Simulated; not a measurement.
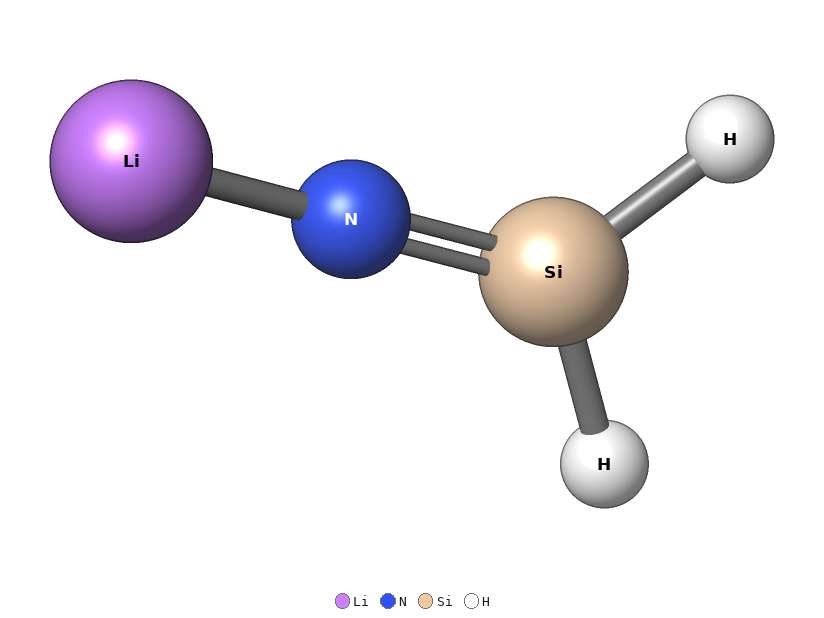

Source: calculation with the program.

> What is the molecular formula?

H2LiNSi, 5 atoms: 2 hydrogen, 1 lithium, 1 nitrogen and 1 silicon.

> How many bonds of each kind are drawn?

2 Si–H, 1 Li–N, 1 N–Si.

> Name some functional groups or characteristic bonds that it holds.

Among them: Si–H bond.

> How many atoms are distinct by symmetry?

4: 1 Li, 1 N, 1 Si, 2 H.

Time and hardware: the PBE0-D4/def2-TZVP relaxation behind this (5 atoms in its input) took 2 s of wall time on 2 threads of AMD EPYC 9R45. The host was shared, so the time is rough. The program was a development build.
